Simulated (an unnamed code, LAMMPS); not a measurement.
# Amorphous carbon (96 atoms): cheaper and dearer calculations compared, part 4 of 4

One fixed geometry of amorphous carbon (96 atoms) is solved on a ladder of settings. A setting counts as converged where the r.m.s. difference of forces stays under 1 % of the r.m.s. force.

unnamed code; Kohn-Sham DFT, PBE, PAW (set soft_2), plane waves.

The cell: 96 C. The quench rate of 200 K/ps is orders of magnitude faster than experiment. The starting topology of bonds comes from the classical model.

So far. Step 12 (Another try, on a changed input): The fault in the input: no occupation method (scf.occupations.method removed and scf.occupations.width removed). The fix is to set scf.occupations.method back to "fermi_dirac" and set scf.occupations.width back to 0.025. Step 13 (Changed: crystal.symmetry.detect = false): Forces differ from the reference by 0.001 meV/Å r.m.s., 0 % of their size.

## 16. Structure statistics

These statistics describe the geometry on which the runs were made.

Density 2.69 g/cm³, 7.406 Å³ an atom.

Pair distribution function in bins of 0.2 Å:

```csv
r (Å),total
1.30,0.49
1.50,3.41
1.70,0.31
1.90,0.02
2.10,0.07
2.30,0.73
2.50,2.03
2.70,1.20
2.90,1.15
3.10,0.88
3.30,0.82
3.50,1.05
3.70,1.14
3.90,1.05
4.10,0.86
4.30,0.94
```

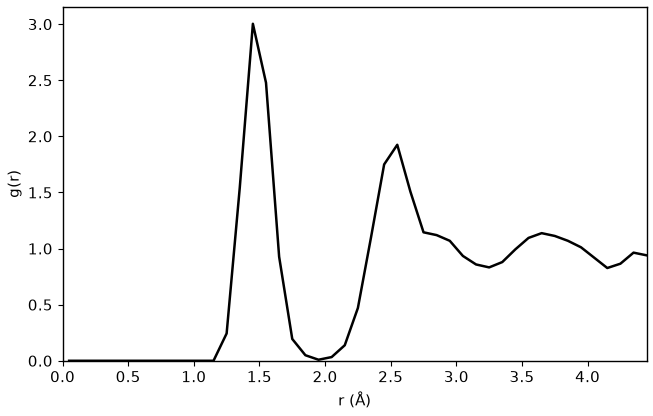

Pair distribution functions, lightly smoothed.

Bonds by pair of elements; cutoffs follow the first minimum of g(r), held within bounds set by covalent radii, and pairs that aren't listed don't count as bonded:

```csv
pair A-B,cutoff (Å),bonds,mean length (Å),spread (Å),shortest (Å),B about A,A about B
C-C,1.85,153,1.50,0.081,1.37,3.19,3.19
```

How many atoms have how many bonded neighbours:

```csv
element,mean,2,3,4
C,3.19,1,76,19
```

Bond angles, per cent of each kind in bins of 5°:

```csv
angle (°),C-C-C
85–90,0.3
90–95,1.2
95–100,3.2
100–105,2.9
105–110,13.4
110–115,19.8
115–120,29.4
120–125,24.2
125–130,4.7
130–135,0.6
135–140,0.3
```

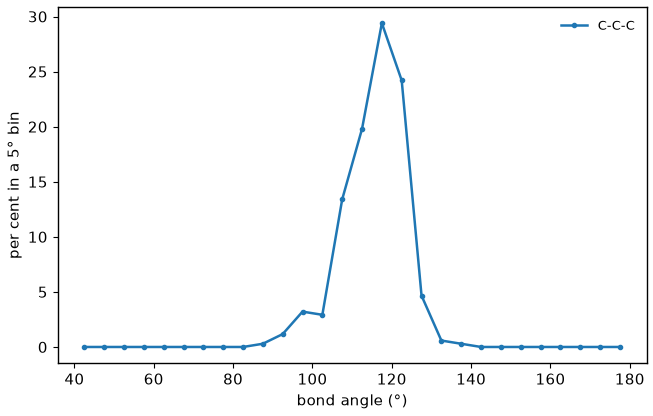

Distributions of the most common bond angles.

Bond angles (no mean is given where the spread exceeds 20°):

```csv
angle,count,mean (°),spread (°)
C-C-C,343,116,7.5
```

Bond length by coordination (bonds to H left out):

```csv
element,coordination,atoms,mean bond length (Å)
C,2,1,1.46
C,3,76,1.49
C,4,19,1.54
```

Rings of the network by King's shortest-path rule, up to 12 atoms, one path for each pair of neighbours; H, halogens, alkali and alkaline-earth atoms are left out, and the last column divides by all other atoms, bonded or not:

```csv
ring size (atoms),rings,per network atom
5,1,0.01
6,13,0.135
7,20,0.208
8,14,0.146
9,15,0.156
10,11,0.115
11,1,0.01
```

Counting bonds as in the table, 79 % of C atoms have 3 bonded neighbours. The C-C-C angle averages 116° with a spread of 8°. Read as hybridisation, 20 % of the carbon is sp3 and 79 % sp2. Bonds at C atoms with 3 neighbours average 1.49 Å, against 1.54 Å at those with 4. Rings of 7 atoms are the most common (27 % of those counted); sizes run from 5 to 11.

Local excerpt of 14 atoms (numbers count through the whole input) about C92, which has 4 bonded neighbours where the commonest count for C is 3; x, y, z are measured from there.

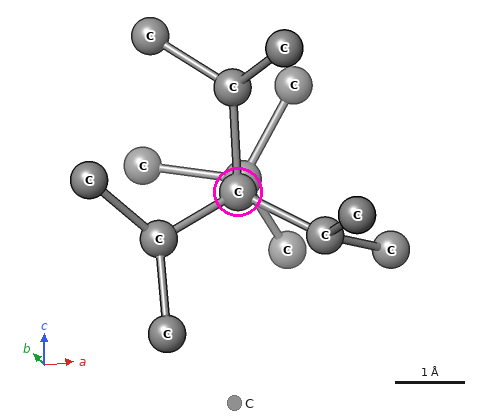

The atoms of the table, within 2.7 Å (arrows a, b, c point along x, y, z); some may hide others; the central atom is ringed.

```csv
atom,x,y,z,distance (Å),bonds,Löwdin charge (e),Fx,Fy,Fz (eV/Å)
C92,0.00,0.00,0.00,0.00,4,0.05,1.47,-0.94,1.62
C36,-1.29,-0.31,-0.53,1.43,3,0.03,-0.82,-1.27,-2.83
C53,1.04,-1.01,-0.47,1.52,3,-0.02,-2.19,-0.30,1.55
C93,0.48,1.44,-0.23,1.53,4,0.04,-1.18,0.88,2.34
C67,-0.08,0.02,1.59,1.59,3,0.02,0.28,-1.26,1.57
C25,1.29,1.55,1.10,2.30,3,0.01,1.13,0.16,1.58
C87,2.20,-0.42,-0.93,2.43,3,0.06,3.14,-0.39,-7.05
C68,-0.80,2.29,-0.15,2.43,3,-0.01,-0.92,1.64,-0.93
C52,-2.38,-0.41,0.47,2.46,4,0.04,0.25,-1.75,-0.12
C27,-1.39,-1.08,-1.76,2.49,2,0.01,1.10,5.33,-0.94
C26,1.23,1.69,-1.42,2.53,3,0.04,3.75,1.02,-1.61
C13,1.16,-2.27,0.17,2.56,3,0.04,-0.95,0.19,1.43
C83,-1.06,0.95,2.19,2.62,3,0.00,-4.05,-2.01,-2.47
C75,0.41,-1.02,2.42,2.66,3,0.01,1.00,-1.42,-0.44
```

The column of bonds counts only the pairs C-C within 1.85 Å; other neighbours, such as metal atoms beside each other in a compound, aren't counted, and periodic images can show an atom twice.

## 17. Outcome

| Quantity | Value |
| --- | --- |
| free energy per atom | -249.8638 eV/atom |
| pressure | -1.815 GPa |
| r.m.s. force component | 1.862 eV/Å |
| wall time of the 10 DFT runs | 15 min |

**Reading.** No finished run tests a higher cutoff or a denser k-mesh on its own, so convergence there is open, and in a cell without a clear gap sampling can be the largest error. Of the numerical variants, crystal.symmetry.detect = false (0 %), support functions high (0.051 %), support functions low (0.059 %) and cutoff 350 eV (0.80 %) stay within 1 % of the reference; Γ point alone (10 %) and cutoff 200 eV (21 %) lie over 1 %. Among the changes of functional, dispersion, potentials or spin set against this reference, dispersion D3(BJ)+ATM moves the forces most, by 61 meV/Å r.m.s. (3.3 %). At 96 atoms the fastest of the runs at a preset level, support functions low, takes roughly 1.9 times the time of plane waves (whose run also made extra analyses, so the like-for-like ratio is larger), in 13 SCF cycles against 10. Differences between support functions and plane waves include what basis error the plane-wave run still has.

15 levels are partly filled, by over 2 % (on the run's k-points): no clear gap opens at this level. Levels of broken or missing bonds inside a gap of the host would look the same. Counting bonds as in the table, 79 % of C atoms have 3 bonded neighbours. Read as hybridisation, 20 % of the carbon is sp3 and 79 % sp2.

Caveats: The force components of 1.9 eV/Å r.m.s. reflect the temperature of the frame as well as the gap between the generating potential and DFT. The stress is far from hydrostatic: its diagonal is 5.0, 3.7, -14.2 GPa, compression counted positive. The pressure of -1.8 GPa is that of one thermal frame, in which the classical model's bond lengths enter as well as the volume, without the kinetic term.

Wall times in the study that this comes from, which may hold more runs than are used here (C, 96 atoms), on shared hosts:

| program | run | level | k-mesh | cutoff | hardware | runs | wall time |
| --- | --- | --- | --- | --- | --- | --- | --- |
| unnamed code | SCF and DOS | PBE | 2×2×2 | 420 eV | 4 threads of Arm Neoverse V2 | 2 | 60 to 68 s each |
| unnamed code | SCF and DOS | revPBE | 2×2×2 | 420 eV | 4 threads of Arm Neoverse V2 | 1 | 61 s |
| unnamed code | SCF and DOS (altered settings) | PBE | 1×1×1 | 420 eV | 4 threads of Arm Neoverse V2 | 1 | 6.9 s |
| unnamed code | SCF and DOS | PBE | 2×2×2 | 350 eV | 4 threads of Arm Neoverse V2 | 1 | 48 s |
| unnamed code | SCF | PBE, low-accuracy support functions | 2×2×2 | 420 eV | 4 threads of Arm Neoverse V2 | 1 | 2.2 min |
| unnamed code | SCF and DOS | PBE+D3(BJ) | 2×2×2 | 420 eV | 4 threads of Arm Neoverse V2 | 1 | 63 s |
| unnamed code | SCF and DOS (altered settings) | PBE | 2×2×2 | 200 eV | 4 threads of Arm Neoverse V2 | 1 | 25 s |
| unnamed code | SCF and DOS | PBE | 2×2×2 | 820 eV | 4 threads of Arm Neoverse V2 | 1 | 2.8 min |
| unnamed code | SCF | PBE, high-accuracy support functions | 2×2×2 | 420 eV | 4 threads of Arm Neoverse V2 | 1 | 4.9 min |

[Logs are printed without paths, hosts, clocks, repeated set-up lines and the standing remarks that a program may print on its own settings, such as how far it seeks lower states.]

[Hosts, paths, dates, database ids (printed as entryN), source tags and the programs' standing remarks are cut or masked in the printed files.]
